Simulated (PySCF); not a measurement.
## Electronic structure of C₃H₆O₂Si in real space

```yaml
atoms:
  - { symbol: O, position_ang: [3.2821, 0.3066, 0.2932] }
  - { symbol: C, position_ang: [2.2526, 0.0875, -0.2892] }
  - { symbol: Si, position_ang: [0.5929, -0.2619, 0.6009] }
  - { symbol: C, position_ang: [-0.9339, 0.8109, 0.1799] }
  - { symbol: C, position_ang: [-1.4889, -0.4992, -0.3824] }
  - { symbol: O, position_ang: [-0.3434, -1.3482, -0.2294] }
  - { symbol: H, position_ang: [2.2507, 0.0774, -1.4015] }
  - { symbol: H, position_ang: [0.7950, -0.5928, 2.0058] }
  - { symbol: H, position_ang: [-0.8156, 1.5815, -0.5754] }
  - { symbol: H, position_ang: [-1.5074, 1.2141, 1.0067] }
  - { symbol: H, position_ang: [-1.7697, -0.4662, -1.4349] }
  - { symbol: H, position_ang: [-2.3132, -0.9105, 0.2003] }
```

Geometry: GFN2-xTB.

Theory: PySCF, PBE0/pcSseg-1, SCF density, gas phase, non-relativistic.

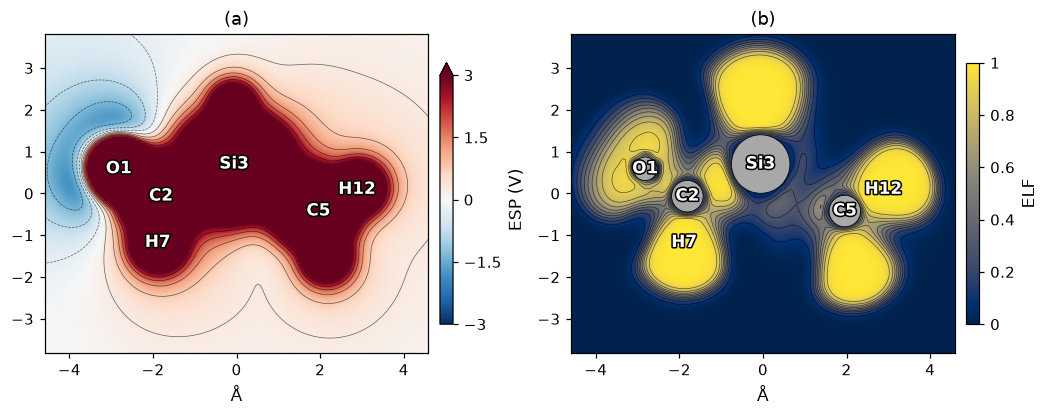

Figure 1. (a) electrostatic potential; (b) electron localisation function on the plane of atoms O1, C2 and H7. Grey discs cover the atomic cores in the ELF map.

**Describe what can be read from this map.**

- Atoms in the plane: O, C, Si and H.
- C–O (1.20 Å): the ELF peaks at about 0.85 between the atoms; a short, multiple covalent bond.
- C–Si (1.92 Å): the ELF peaks at about 1 between the atoms; localised, covalent bonding.
- C–H (1.11 Å): the ELF climbs to about 1 towards the hydrogen, as it does in any bond to H: an ordinary covalent bond to hydrogen.
- The ELF also peaks beside O1, away from the bonds: lone-pair regions.
- In this plane, outside the dense part of the molecule, the potential is most negative (−1.8 V) near O1.

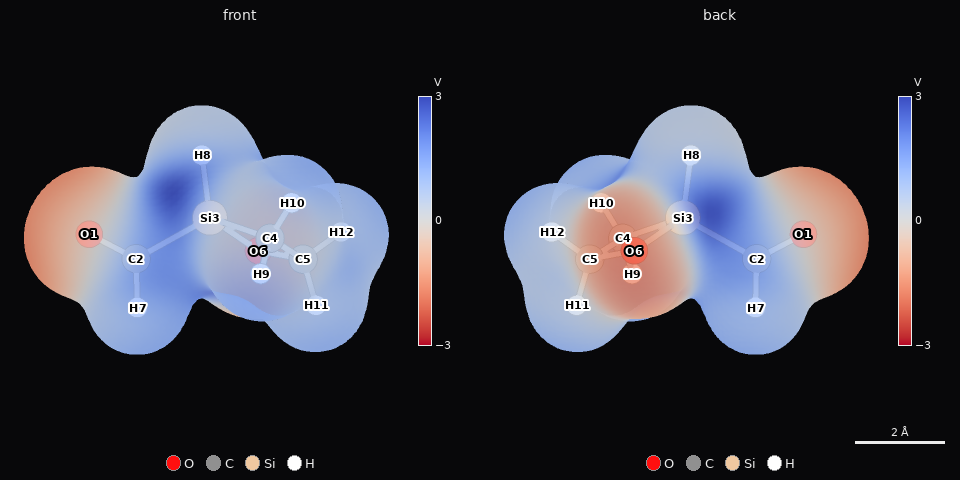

Figure 2. The molecular electrostatic potential painted on the density surface at 0.004 e/bohr³, seen from the front and from behind; red is negative and blue positive.

**Where is the surface potential most negative and most positive?**

The most negative region (about −1.8 V, or −42 kcal/mol for a unit charge) lies over O6, the most positive (about +2.8 V, or +65 kcal/mol for a unit charge) over Si3. O6 is a likely acceptor of a hydrogen bond.

**What dipole moment does the calculation give?**

Its dipole moment is 2.81 D.

The PBE0/pcSseg-1 NMR shielding run behind this (12 atoms in its input) took 32 s of wall time on one thread of Arm Neoverse N1, with a peak memory of 0.67 GiB. The host was shared, so the time is rough.
